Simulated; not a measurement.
**SiGe2 (model cell, started as cuprite): phonons and vibrational spectra**

Task: relax SiGe2 (model cell, started as cuprite), then find its harmonic phonons.

Method: DFT r2SCAN, scalar-relativistic, plane waves, PAW.

The structure was built from a prototype and need not be the compound's stable phase.

### 1. Starting point

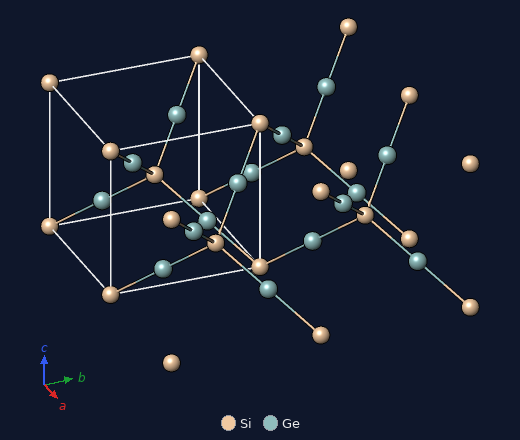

Start, viewed from a free direction; silicon light orange, germanium teal. 2×2×1 cells are drawn. Bonds to atoms that aren't drawn are left out. Some periodic images of atoms are drawn too.

### 2. Relaxation, k-mesh 6×6×6

The cell and atoms are relaxed, since residual forces and stress would shift the frequencies.

input.yaml

```yaml
crystal:
  lattice:
    - [5.79198, 0.0, 0.0]
    - [0.0, 5.79198, 0.0]
    - [0.0, 0.0, 5.79198]
  atoms:
    - { symbol: Si, position: [0.0, 0.0, 0.0] }
    - { symbol: Si, position: [0.5, 0.5, 0.5] }
    - { symbol: Ge, position: [0.25, 0.25, 0.25] }
    - { symbol: Ge, position: [0.75, 0.75, 0.25] }
    - { symbol: Ge, position: [0.75, 0.25, 0.75] }
    - { symbol: Ge, position: [0.25, 0.75, 0.75] }
kpoints:
  mp_grid: { grid: [6, 6, 6] }
hamiltonian:
  xc: r2scan
scf:
  occupations: { method: gaussian, width: 0.1 }
output:
  forces: true
  stress: true
  eigenvalues: true
relax:
  adjacent_minimum: "off"
  f_tol: 0.005
  max_steps: 80
  cell: { stress_tol: 0.05 }
```

The run is started by

```
> dft run input.yaml --threads 8 --pin off --max-ram 14336MiB --backend cpu --events-out ev --progress --plain --runs-dir out
```

Numbers of over 12 decimals in the logs are rounded to 6 here.

Log:

```text
Engine: dft, aarch64-unknown-linux-gnu
Pseudopotentials: kind: paw
Pseudopotential: Si, paw, valence charge 4, recommended cutoff 500 eV (meta_gga), Si.paw
Pseudopotential: Ge, paw, valence charge 14, recommended cutoff 500 eV (meta_gga), Ge.paw
Functional definition: r2SCAN
  parameter k0 = 0.174
  parameter k1 = 0.065
  parameter a1 = 4.9479
  exchange = r2scan_x(k0 = k0, k1 = k1, a1 = a1)
  correlation = r2scan_c
Crystal: 6 atoms, lattice volume = 194.304 Å³
Basis set: ecut = 500 eV, 4945 PW (Γ), exchange–correlation on 180×180×180 points (64 copies of the dense FFT grid, shifted against one another)
Bands: 39, of which v1, the nominal top of the filled ones, is band 32 counted from 1 (31 counted from 0)
Symmetry: 48 space group operations
Space group: Pn-3m (ITA 224), of the structure as read, at distance tolerance 5.8e-5 Å
k-points: 20 of 216
Non-local potential: Si, projectors of the file, l = 0: 2, l = 1: 2, l = 2: 2
Non-local potential: Ge, projectors of the file, l = 0: 2, l = 1: 2, l = 2: 3, l = 3: 1
PAW form: soft (Blöchl's): semilocal exchange-correlation on the pseudo side does not see the compensation charge
PAW frozen core: Si, regenerated for the run's functional (the file was generated under x = pbe(κ = 0.804, μ = 0.219515), c = pbe(β = 0.066725))
PAW frozen core: Ge, regenerated for the run's functional (the file was generated under x = pbe(κ = 0.804, μ = 0.219515), c = pbe(β = 0.066725))
PAW one-centre angular grid: Si, 302 points (default); XC on 160 Gauss nodes
PAW one-centre angular grid: Ge, 590 points (default); XC on 160 Gauss nodes
Initial density: superposition of atomic densities (neutral atoms: chi_scale 0, normalization atom), corrected by the library's trained network
Initial wavefunctions: pseudopotential atomic-orbital guess
Functional: x = r2scan, c = r2scan; τ floored in thin density (d = 2e-4 eV/Å³)
SCF iter   1: F=—  HF=-18482.231024 eV  |F-HF|=—  |Δ(HF+E_count)|=         —  Δρ=5.44e-3  dr2=6.24e-2  dr2_τ=3.48e-3  ethr=1.77e-3  ⟨swp⟩=7.8  Hψ=3266  notcnv=0
preconditioner: auto → Kerker (q_TF=auto, 2.267 Å⁻¹)  [metal: Δε(μ)=0.091 eV  Ē_g=6.495 eV  σ=0.100 eV  W_gap=0.42  n_scr=32 (ndim 8)  ℏωp=13.1 eV  f_vac=0.001  D(μ)=4.59/eV (n_scr^D=26)]
SCF iter   2: F=—  HF=-18482.248310 eV  |F-HF|=—  |Δ(HF+E_count)|=   1.73e-2  Δρ=2.33e-3  dr2=1.87e-2  dr2_τ=6.25e-5  ethr=9.76e-5  ⟨swp⟩=2.0  Hψ=1691  notcnv=0  defer=29
SCF iter   3: F=—  HF=-18482.245651 eV  |F-HF|=—  |Δ(HF+E_count)|=   2.66e-3  Δρ=1.37e-3  dr2=5.61e-3  dr2_τ=3.30e-5  ethr=2.93e-5  ⟨swp⟩=2.4  Hψ=930  notcnv=0  defer=29
SCF iter   4: F=—  HF=-18482.244924 eV  |F-HF|=—  |Δ(HF+E_count)|=   7.27e-4  Δρ=2.46e-4  dr2=1.53e-4  dr2_τ=8.84e-7  ethr=8.77e-6  ⟨swp⟩=2.0  Hψ=976  notcnv=0  defer=29
SCF iter   5: F=—  HF=-18482.245066 eV  |F-HF|=—  |Δ(HF+E_count)|=   1.42e-4  Δρ=8.24e-5  dr2=2.69e-5  dr2_τ=9.01e-8  ethr=2.38e-7  ⟨swp⟩=2.0  Hψ=992  notcnv=0  defer=29
SCF iter   6: F=—  HF=-18482.245072 eV  |F-HF|=—  |Δ(HF+E_count)|=   6.74e-6  Δρ=1.98e-5  dr2=1.29e-6  dr2_τ=1.65e-8  ethr=4.21e-8  ⟨swp⟩=3.0  Hψ=1430  notcnv=0  defer=29
SCF iter   7: F=-18482.245073 eV  HF=-18482.245073 eV  |F-HF|=9.00e-8  |Δ(HF+E_count)|=   9.72e-7  Δρ=5.66e-6  dr2=7.15e-8  dr2_τ=3.67e-10  ethr=1.56e-10  ⟨swp⟩=9.6  Hψ=3891  notcnv=0
SCF 1 converged in 7 iterations: F = -18482.245073 eV  dr2 = 7.15e-8
  greatest PAW one-centre occupation: 0.998 electrons in one spin orbital (limit 2), on the Ge atom at site 5 (counted from 0), in its partial waves of l = 2
relax step   1: F+E_penalty+E_count = -18482.24507339 eV  Δ(F+E_penalty+E_count) = +0.000e0 eV  max|allowed force component| = 3.084e-18 eV/Å  Δτ_max = 0.0000 Å  P = -6.578 GPa  Ω = 194.304 Å³  (7 SCF iters, dr2 threshold 1.00e-7 eV, accepted)
Crystal: 6 atoms, lattice volume = 167.250 Å³
Basis set: ecut = 500 eV, 4169 PW (Γ), exchange–correlation on 180×180×180 points (64 copies of the dense FFT grid, shifted against one another)
Initial density: handed on by an earlier stage of this run
Initial wavefunctions: those handed on with the density
iter 1 solved again at ethr=6.83e-5 eV; its pass at ethr=3.10e-3 eV (dr2=4.37e-2 eV) is discarded
SCF iter   1: F=—  HF=-18482.944168 eV  |F-HF|=—  |Δ(HF+E_count)|=         —  Δρ=5.36e-3  dr2=4.62e-2  dr2_τ=7.06e-2  ethr=6.83e-5  ⟨swp⟩=1.9  Hψ=3966  notcnv=0
preconditioner: auto → Kerker (q_TF=auto, 2.325 Å⁻¹)  [metal: Δε(μ)=0.097 eV  Ē_g=7.187 eV  σ=0.100 eV  W_gap=0.42  n_scr=32 (ndim 8)  ℏωp=14.1 eV  f_vac=0.000  D(μ)=2.98/eV (n_scr^D=18)]
SCF iter   2: F=—  HF=-18483.219275 eV  |F-HF|=—  |Δ(HF+E_count)|=   2.75e-1  Δρ=3.80e-3  dr2=2.32e-2  dr2_τ=6.13e-5  ethr=6.83e-5  ⟨swp⟩=2.0  Hψ=1160  notcnv=0
SCF iter   3: F=—  HF=-18483.220162 eV  |F-HF|=—  |Δ(HF+E_count)|=   8.87e-4  Δρ=7.20e-4  dr2=1.56e-3  dr2_τ=2.87e-5  ethr=3.62e-5  ⟨swp⟩=3.0  Hψ=1450  notcnv=0
SCF iter   4: F=—  HF=-18483.219683 eV  |F-HF|=—  |Δ(HF+E_count)|=   4.79e-4  Δρ=5.00e-4  dr2=4.61e-4  dr2_τ=3.86e-6  ethr=2.44e-6  ⟨swp⟩=2.0  Hψ=1420  notcnv=0
SCF iter   5: F=—  HF=-18483.219827 eV  |F-HF|=—  |Δ(HF+E_count)|=   1.44e-4  Δρ=1.58e-4  dr2=8.59e-5  dr2_τ=4.00e-7  ethr=7.21e-7  ⟨swp⟩=2.0  Hψ=1020  notcnv=0
SCF iter   6: F=—  HF=-18483.219841 eV  |F-HF|=—  |Δ(HF+E_count)|=   1.43e-5  Δρ=6.43e-5  dr2=9.31e-6  dr2_τ=6.78e-8  ethr=1.34e-7  ⟨swp⟩=3.0  Hψ=1445  notcnv=0
SCF iter   7: F=—  HF=-18483.219852 eV  |F-HF|=—  |Δ(HF+E_count)|=   1.07e-5  Δρ=2.47e-5  dr2=7.61e-7  dr2_τ=1.24e-8  ethr=1.45e-8  ⟨swp⟩=2.0  Hψ=1020  notcnv=0
SCF iter   8: F=-18483.219853 eV  HF=-18483.219852 eV  |F-HF|=8.90e-8  |Δ(HF+E_count)|=   7.90e-7  Δρ=7.73e-6  dr2=6.09e-8  dr2_τ=1.44e-9  ethr=9.37e-10  ⟨swp⟩=6.4  Hψ=2996  notcnv=0
SCF 2 converged in 8 iterations: F = -18483.219853 eV  dr2 = 6.09e-8
  greatest PAW one-centre occupation: 0.998 electrons in one spin orbital (limit 2), on the Ge atom at site 2 (counted from 0), in its partial waves of l = 2
relax step   2: F+E_penalty+E_count = -18483.21985255 eV  Δ(F+E_penalty+E_count) = -9.748e-1 eV  max|allowed force component| = 2.274e-17 eV/Å  Δτ_max = 0.0000 Å  P = -4.336 GPa  Ω = 167.250 Å³  energy of the carried Pulay correction = +4.594e-3 eV  (8 SCF iters, dr2 threshold 6.00e-7 eV, accepted)
Crystal: 6 atoms, lattice volume = 142.831 Å³
Basis set: ecut = 500 eV, 3695 PW (Γ), exchange–correlation on 180×180×180 points (64 copies of the dense FFT grid, shifted against one another)
iter 1 solved again at ethr=1.36e-4 eV; its pass at ethr=3.10e-3 eV (dr2=8.72e-2 eV) is discarded
SCF iter   1: F=—  HF=-18483.207092 eV  |F-HF|=—  |Δ(HF+E_count)|=         —  Δρ=7.48e-3  dr2=9.16e-2  dr2_τ=8.69e-2  ethr=1.36e-4  ⟨swp⟩=1.4  Hψ=3882  notcnv=0
preconditioner: auto → Kerker (q_TF=auto, 2.387 Å⁻¹)  [metal: Δε(μ)=0.044 eV  Ē_g=7.872 eV  σ=0.100 eV  W_gap=0.24  n_scr=26 (ndim 8)  ℏωp=15.2 eV  f_vac=0.000  D(μ)=2.25/eV (n_scr^D=6)]
SCF iter   2: F=—  HF=-18483.503212 eV  |F-HF|=—  |Δ(HF+E_count)|=   2.96e-1  Δρ=5.12e-3  dr2=4.26e-2  dr2_τ=8.24e-5  ethr=1.36e-4  ⟨swp⟩=2.0  Hψ=1160  notcnv=0
SCF iter   3: F=—  HF=-18483.500856 eV  |F-HF|=—  |Δ(HF+E_count)|=   2.36e-3  Δρ=9.78e-4  dr2=2.11e-3  dr2_τ=3.71e-5  ethr=6.66e-5  ⟨swp⟩=2.0  Hψ=1141  notcnv=0
SCF iter   4: F=—  HF=-18483.500305 eV  |F-HF|=—  |Δ(HF+E_count)|=   5.52e-4  Δρ=6.07e-4  dr2=5.60e-4  dr2_τ=5.33e-6  ethr=3.30e-6  ⟨swp⟩=2.0  Hψ=1418  notcnv=0
SCF iter   5: F=—  HF=-18483.500346 eV  |F-HF|=—  |Δ(HF+E_count)|=   4.12e-5  Δρ=2.06e-4  dr2=1.12e-4  dr2_τ=7.51e-7  ethr=8.75e-7  ⟨swp⟩=3.0  Hψ=1439  notcnv=0
SCF iter   6: F=—  HF=-18483.500390 eV  |F-HF|=—  |Δ(HF+E_count)|=   4.42e-5  Δρ=7.06e-5  dr2=8.41e-6  dr2_τ=6.02e-8  ethr=1.75e-7  ⟨swp⟩=3.0  Hψ=1410  notcnv=0
SCF iter   7: F=-18483.500402 eV  HF=-18483.500402 eV  |F-HF|=2.00e-7  |Δ(HF+E_count)|=   1.21e-5  Δρ=1.78e-5  dr2=3.48e-7  dr2_τ=5.67e-9  ethr=9.37e-10  ⟨swp⟩=4.7  Hψ=3679  notcnv=0
SCF 3 converged in 7 iterations: F = -18483.500402 eV  dr2 = 3.48e-7
  greatest PAW one-centre occupation: 0.998 electrons in one spin orbital (limit 2), on the Ge atom at site 4 (counted from 0), in its partial waves of l = 2
relax step   3: F+E_penalty+E_count = -18483.50040234 eV  Δ(F+E_penalty+E_count) = -2.805e-1 eV  max|allowed force component| = 3.797e-17 eV/Å  Δτ_max = 0.0000 Å  P = +1.856 GPa  Ω = 142.831 Å³  energy of the carried Pulay correction = +9.376e-3 eV  (7 SCF iters, dr2 threshold 6.00e-7 eV, accepted)
[...]
relax step   4: F+E_penalty+E_count = -18483.52663700 eV  Δ(F+E_penalty+E_count) = -2.623e-2 eV  max|allowed force component| = 2.896e-17 eV/Å  Δτ_max = 0.0000 Å  P = -0.283 GPa  Ω = 148.675 Å³  energy of the carried Pulay correction = +8.169e-3 eV  (7 SCF iters, dr2 threshold 6.00e-7 eV, accepted)
[...]
relax step   5: F+E_penalty+E_count = -18483.52754870 eV  Δ(F+E_penalty+E_count) = -9.117e-4 eV  max|allowed force component| = 1.850e-17 eV/Å  Δτ_max = 0.0000 Å  P = +0.003 GPa  Ω = 147.832 Å³  energy of the carried Pulay correction = +8.341e-3 eV  (6 SCF iters, dr2 threshold 2.01e-7 eV, accepted)
Basis set: ecut = 500 eV, 3743 PW (Γ), exchange–correlation on 160×160×160 points (64 copies of the dense FFT grid, shifted against one another)
Initial wavefunctions: pseudopotential atomic-orbital guess (no wavefunctions were taken with the density)
iter 1 solved again at ethr=1.11e-7 eV; its pass at ethr=3.10e-3 eV (dr2=7.08e-5 eV) is discarded
SCF iter   1: F=—  HF=-18483.522563 eV  |F-HF|=—  |Δ(HF+E_count)|=         —  Δρ=1.54e-4  dr2=5.51e-6  dr2_τ=2.39e-5  ethr=1.11e-7  ⟨swp⟩=3.3  Hψ=5578  notcnv=0
preconditioner: auto → Kerker (q_TF=auto, 2.373 Å⁻¹)  [metal: Δε(μ)=0.105 eV  Ē_g=7.628 eV  σ=0.100 eV  W_gap=0.48  n_scr=26 (ndim 8)  ℏωp=15.0 eV  f_vac=0.000  D(μ)=2.29/eV (n_scr^D=6)]
SCF iter   2: F=—  HF=-18483.522600 eV  |F-HF|=—  |Δ(HF+E_count)|=   3.74e-5  Δρ=1.09e-4  dr2=5.33e-6  dr2_τ=4.81e-7  ethr=8.62e-9  ⟨swp⟩=2.0  Hψ=1418  notcnv=0
SCF iter   3: F=—  HF=-18483.522609 eV  |F-HF|=—  |Δ(HF+E_count)|=   9.02e-6  Δρ=3.24e-5  dr2=5.00e-7  dr2_τ=5.59e-8  ethr=8.33e-9  ⟨swp⟩=2.2  Hψ=1118  notcnv=0
SCF iter   4: F=—  HF=-18483.522610 eV  |F-HF|=—  |Δ(HF+E_count)|=   4.01e-7  Δρ=5.25e-6  dr2=2.00e-8  dr2_τ=4.08e-10  ethr=7.81e-10  ⟨swp⟩=2.0  Hψ=1418  notcnv=0
SCF iter   5: F=—  HF=-18483.522610 eV  |F-HF|=—  |Δ(HF+E_count)|=   3.45e-8  Δρ=6.28e-7  dr2=3.88e-10  dr2_τ=2.89e-11  ethr=3.13e-11  ⟨swp⟩=2.0  Hψ=1418  notcnv=0
SCF iter   6: F=—  HF=-18483.522610 eV  |F-HF|=—  |Δ(HF+E_count)|=  6.98e-10  Δρ=2.11e-7  dr2=7.60e-11  dr2_τ=6.25e-13  ethr=1.00e-12  ⟨swp⟩=6.0  Hψ=3105  notcnv=0
SCF iter   7: F=-18483.522610 eV  HF=-18483.522610 eV  |F-HF|=2.18e-11  |Δ(HF+E_count)|=  7.28e-11  Δρ=5.85e-8  dr2=8.59e-12  dr2_τ=4.14e-14  ethr=1.00e-12  ⟨swp⟩=4.0  Hψ=2373  notcnv=0
SCF 6 converged in 7 iterations: F = -18483.522610 eV  dr2 = 8.59e-12
  greatest PAW one-centre occupation: 0.998 electrons in one spin orbital (limit 2), on the Ge atom at site 3 (counted from 0), in its partial waves of l = 2
relax step   6: F+E_penalty+E_count = -18483.52260978 eV  Δ(F+E_penalty+E_count) = +4.939e-3 eV  max|allowed force component| = 1.465e-17 eV/Å  Δτ_max = 0.0000 Å  P = -0.022 GPa  Ω = 147.832 Å³  stress off target by 2.15e-2 GPa  SCF on the basis re-selected at this cell (its energy is not comparable with the rows above)  (7 SCF iters)
basis re-selected at this cell: Δ(F+E_penalty+E_count) = +4.939e-3 eV, ΔP = -0.025 GPa vs the last step (what re-selecting the basis moved, of the pressure what is left beyond the Pulay correction that the steps carried, after the strain that the cell walked since its last selection, with what the two solves' SCF thresholds leave and, on support functions, any second-order correction that the steps lacked; it is no measure of the basis error at this ecutwfc). The dense FFT grid was sized anew with the basis: this SCF ran on 40×40×40 points, the steps before it on 45×45×45, so part of this shift can come from that change (see relax.cell in the input reference). [rest of the remark cut]
SCF converged after 7 iterations
Free energy (F): -18483.522610 eV
Harris-Foulkes:  -18483.522610 eV  (|F-HF|=2.18e-11)
Internal energy: -18483.511155 eV  (E = F + TS)
E sigma→0 (E₀):  -18483.516882 eV
Entropy (-TS):   -0.011455 eV (-1.909 meV/atom)
Fermi energy:    6.382842 eV
--- Per-component energies (eV) ---
  E_band       = -746.434744
  E_kinetic    = 518.116750
  E_local      = -10410.296483  (includes V_loc(G=0)·N_el)
  E_nonlocal   = 1721.073665
  E_hartree    = 4530.259499
  E_xc         = -374.784963
  E_vxc        = -365.588767  (∫ρ·V_xc dr)
  E_paw        = -9165.722539  (= ΣΔE_a)
  E_vpaw       = -1290.097840  (= ΣTr[D̂ρ^β])
  E_aug_tail   = 0.000093  (compensation charges beyond the density's cutoff)
  E_vtau       = 19.838976  (kinetic-family band-sum trace: ∫τ·v_τ [+ j·A + Jᵃ·Aᵃ] dr)
  E_ewald      = -5297.661248
  E_core_change = -4.495929  (= ΣΔE_core)
  E_smearing   = -0.011455  (= −TS)
  E_closure    = 0.000000  (closes the sum)
  Σ components = -18483.522610   (vs F -18483.522610, Δ=0.00e0)
--- Forces (eV/Å), atoms counted from 1 ---
  atom   1  Si    -0.00000000     0.00000000    -0.00000000
  atom   2  Si     0.00000000    -0.00000000     0.00000000
  atom   3  Ge    -0.00000000    -0.00000000    -0.00000000
  atom   4  Ge     0.00000000     0.00000000     0.00000000
  atom   5  Ge     0.00000000    -0.00000000    -0.00000000
  atom   6  Ge     0.00000000    -0.00000000    -0.00000000
  max |Σ_I F_I| component: 2.31e-18 eV/Å
--- Stress (GPa, compression-positive) ---
       -0.021537      -0.000000      -0.000000
        0.000000      -0.021537      -0.000000
       -0.000000      -0.000000      -0.021537
  P = ⅓ Tr σ = -0.0215 GPa (-0.215 kbar)
--- Band table (eV; the first three rows and the last of 20) ---
  k-point 0: bands = [... 28 lower, 3.5439, 3.5439, 4.8496, 7.4565, 7.4565, 7.4565, 8.1011, 8.1011, ... 3 higher]
  k-point 1: bands = [... 28 lower, 3.6929, 3.8812, 5.6078, 6.8638, 6.8812, 6.8812, 8.2420, 8.2531, ... 3 higher]
  k-point 2: bands = [... 28 lower, 4.1357, 4.7607, 5.8122, 6.5998, 6.5998, 6.7302, 7.4015, 7.5548, ... 3 higher]
  k-point 19: bands = [... 28 lower, 5.7842, 5.7842, 5.7842, 6.6889, 8.2737, 8.2737, 9.1066, 9.1066, ... 3 higher]
--- Relaxed structure (5 steps of the walk, 5 accepted, 1 SCFs on fresh bases) ---
  F+E_penalty+E_count = -18483.52260978 eV   max|allowed force component| = 1.465e-17 eV/Å   (the final SCF, on the basis selected at the relaxed cell)
  cell:  # Å, volume = 147.8324 Å³
    - [5.287575, 0, 0]
    - [0, 5.287575, 0]
    - [0, 0, 5.287575]
  atoms:
    - { symbol: Si, position: [0, 0, 0] }
    - { symbol: Si, position: [0.500000, 0.500000, 0.500000] }
    - { symbol: Ge, position: [0.250000, 0.250000, 0.250000] }
    - { symbol: Ge, position: [0.75, 0.75, 0.250000] }
    - { symbol: Ge, position: [0.75, 0.250000, 0.75] }
    - { symbol: Ge, position: [0.250000, 0.75, 0.75] }
```

Elapsed: 31 s, on 8 threads of Arm Neoverse N1, shared host; peak memory 1.2 GiB.

Step by step:

| step | energy less that of the first step (eV) | largest force component (eV/Å) | pressure (GPa) | volume (Å³) |
| --- | --- | --- | --- | --- |
| 1 | 0.0000 | 0.0000 | -6.58 | 194.30 |
| 2 | -0.9748 | 0.0000 | -4.34 | 167.25 |
| 3 | -1.2553 | 0.0000 | 1.86 | 142.83 |
| 4 | -1.2816 | 0.0000 | -0.28 | 148.68 |
| 5 | -1.2825 | 0.0000 | 0.00 | 147.83 |
| 6* | -1.2775 | 0.0000 | -0.02 | 147.83 |

Relaxation steps marked * repeat the geometry before them on a plane-wave basis chosen anew for their cell, so energy and pressure can jump there.

The run keeps the 48 symmetry operations that it works with, so distortions that break them were not tested.

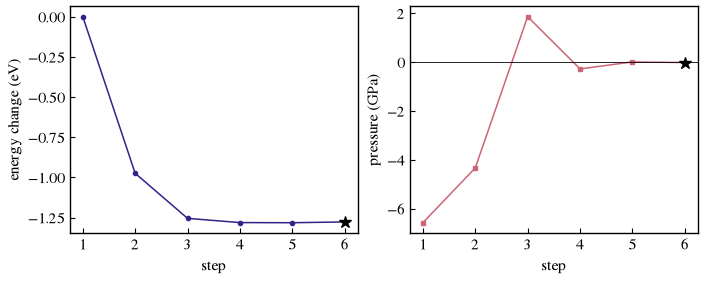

Energy and pressure along the relaxation. Stars mark steps on a basis chosen anew.

| conventional cell, symmetrised | before | after | change |
| --- | --- | --- | --- |
| a (Å) | 5.792 | 5.288 | -8.7 % |
| b (Å) | 5.792 | 5.288 | -8.7 % |
| c (Å) | 5.792 | 5.288 | -8.7 % |
| volume (Å³/atom) | 32.38 | 24.64 | -23.9 % |

Numbers from this step:

```
pressure          : -0.02154 GPa
volume per atom   : 24.64 Å³
gap on the k-mesh : 0 eV
```

In this step the volume went from 32.38 to 24.64 Å³/atom.

### 3. Relaxation, k-mesh 8×8×8

The relaxation is repeated from its end, on the mesh and smearing that suit the cell and gap now reached.

input.yaml, the sections that differ from step 2:

```yaml
crystal:
  lattice:
    - [5.2875750615, 0.0, 0.0]
    - [0.0, 5.2875750615, 0.0]
    - [0.0, 0.0, 5.2875750615]
  atoms:
    - { symbol: Si, position: [0.0, 0.0, 0.0] }
    - { symbol: Si, position: [0.5, 0.5, 0.5] }
    - { symbol: Ge, position: [0.25, 0.25, 0.25] }
    - { symbol: Ge, position: [0.75, 0.75, 0.25] }
    - { symbol: Ge, position: [0.75, 0.25, 0.75] }
    - { symbol: Ge, position: [0.25, 0.75, 0.75] }
kpoints:
  mp_grid: { grid: [8, 8, 8] }
output:
  forces: true
  stress: true
  eigenvalues: true
  write_density: true
  write_potential: true
  elf: true
  volumetric_format: npy
# hamiltonian, scf, relax: as in step 2
```

Log:

```text
[...]
Crystal: 6 atoms, lattice volume = 147.832 Å³
Basis set: ecut = 500 eV, 3743 PW (Γ), exchange–correlation on 160×160×160 points (64 copies of the dense FFT grid, shifted against one another)
Bands: 39, of which v1, the nominal top of the filled ones, is band 32 counted from 1 (31 counted from 0)
Symmetry: 48 space group operations
[...]
k-points: 35 of 512
[...]
cell:  # Å, volume = 147.8324 Å³
    - [5.2875750615, 0.0, 0.0]
    - [0.0, 5.2875750615, 0.0]
    - [0.0, 0.0, 5.2875750615]
  atoms:
    - { symbol: Si, position: [0.0, 0.0, 0.0] }
    - { symbol: Si, position: [0.500000, 0.500000, 0.500000] }
    - { symbol: Ge, position: [0.250000, 0.250000, 0.250000] }
    - { symbol: Ge, position: [0.750000, 0.750000, 0.250000] }
    - { symbol: Ge, position: [0.750000, 0.250000, 0.750000] }
    - { symbol: Ge, position: [0.250000, 0.750000, 0.750000] }
[key lines of the parts left out:]
SCF converged after 5 iterations
Free energy (F): -18483.472785 eV
Fermi energy:    6.470793 eV
P = ⅓ Tr σ = 0.0231 GPa (0.231 kbar)
```

Wall time 15 s (8 threads); peak memory 1.1 GiB; 1.9 min of CPU time.

Little changed from the start: no atom moved by 0.005 Å and no cell edge by 0.1 %.

This step gave:

```yaml
pressure: 0.02307 GPa
```

In this step the volume went from 24.64 to 24.64 Å³/atom.

(Part 1 of 2 ends here.)

[Logs are printed without paths, hosts, clocks, repeated set-up lines and the standing remarks that a program may print on its own settings, such as how far it seeks lower states.]

[Hosts, paths, dates, database ids (printed as entryN), source tags and the programs' standing remarks are cut or masked in the printed files.]
